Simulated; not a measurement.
C2H3AlN (doublet)

```xyz
7

N    -1.7142   -0.3212   -0.1711
C    -0.5729   -0.3756    0.2617
C     0.6461   -0.2841    0.7630
Al    1.7238    1.0316   -0.1347
H    -2.0389   -0.9066   -0.9507
H     0.9625   -0.9119    1.6134
H     0.9936    1.7679   -1.3815
```

All numbers below come from UKS LDA/def2-SVP.

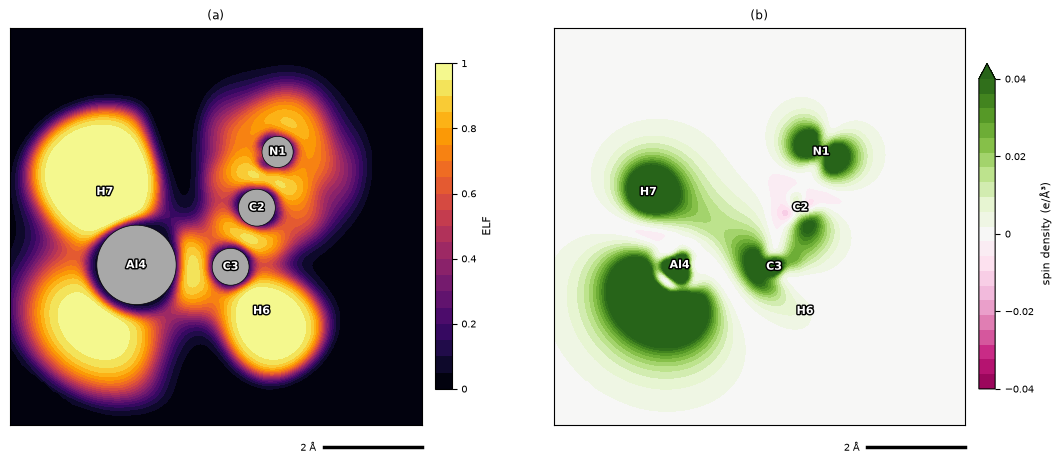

Figure 1. (a) electron localisation function; (b) spin density (α minus β) on the plane of atoms Al4, C3 and H6. Grey discs cover the atomic cores in the ELF map.

> What do the fields say about this system?

Atoms in the plane: N, C, Al and H. C–N (1.22 Å): the ELF peaks at about 0.90 between the atoms: a multiple bond. C–C (1.32 Å): the ELF peaks at about 0.90 between the atoms; a short, multiple covalent bond. C–Al (1.92 Å): the ELF peaks at about 0.95 between the atoms (a shared but strongly polarised pair). C–H (1.10 Å): the ELF climbs to about 1 towards the hydrogen, as it does in any bond to H (a covalent bond by its length). Al–H (1.62 Å): the ELF climbs to about 1 towards the hydrogen. The ELF also peaks beside Al4, away from the bonds: non-bonding electrons, paired or unpaired. The unpaired spin (1 electron) lies mostly on Al4 (about 0.8) and H7 (about 0.1), in electrons by Hirshfeld's partition.

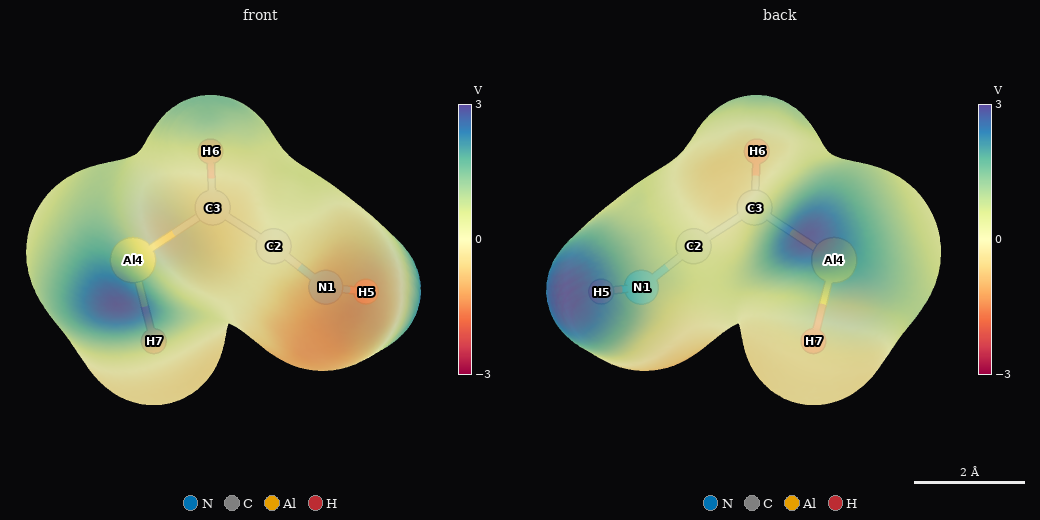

Figure 2. The molecular electrostatic potential painted on the density surface at 0.004 e/bohr³, seen from the front and from behind; the colour scale runs from red (negative) to blue (positive).

> Describe the electrostatic potential map.

The most negative region (about −1.4 V) lies over N1, the most positive (about +2.9 V) over Al4 and H5. N1 is a likely acceptor of a hydrogen bond.

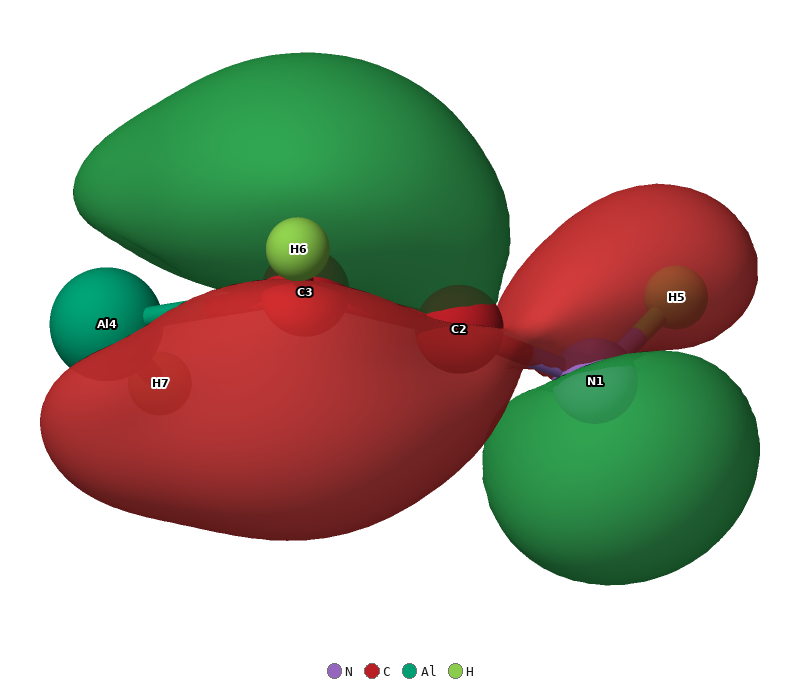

Figure 3. The HOMO−1 (α) at ±0.08 Å⁻³ᐟ² (green and red are the two phases), seen from one side.

> What is the character of this orbital?

By Hirshfeld shares it lies mainly on C3 (about 40 %), N1 (about 30 %) and C2 (about 15 %). Its energy is −5.98 eV.

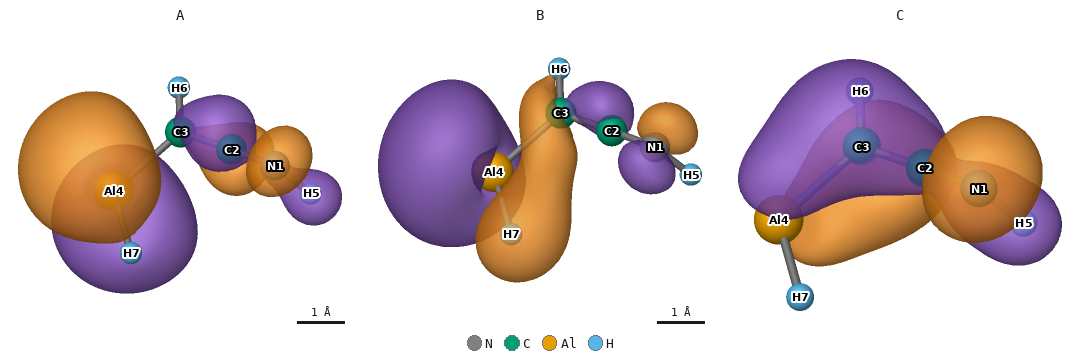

Figure 4. Three frontier orbitals at ±0.08 Å⁻³ᐟ² (orange and purple are the two phases), in no order.

> Which picture is the HOMO−1, the HOMO and the LUMO? All are α orbitals.

C is the HOMO−1 (α) (−5.98 eV). By Hirshfeld shares it lies mainly on C3 (about 40 %), N1 (about 30 %) and C2 (about 15 %). B is the HOMO (α) (−4.45 eV). Its weight (Hirshfeld) is mainly on Al4 (about 75 %), H7 (about 10 %) and C3 (about 5 %). A is the LUMO (α) (−2.45 eV). Its weight (Hirshfeld) is mainly on Al4 (about 70 %), C2 (about 10 %) and C3 (about 5 %).

> What is the gap between the highest occupied and lowest empty α orbitals?

2.00 eV between the orbital energies.

Timing: the LDA/def2-SVP relaxation behind this (7 atoms in its input) took 13 s of wall time on 2 threads of Arm Neoverse V1, with a peak memory of 0.15 GiB. Launch command: `dft run input.yaml --threads 2 --pin off --max-ram 3072MiB --backend cpu --events-out ev --progress --plain --runs-dir out`. The host was shared, so the time is rough. The program was a development build.
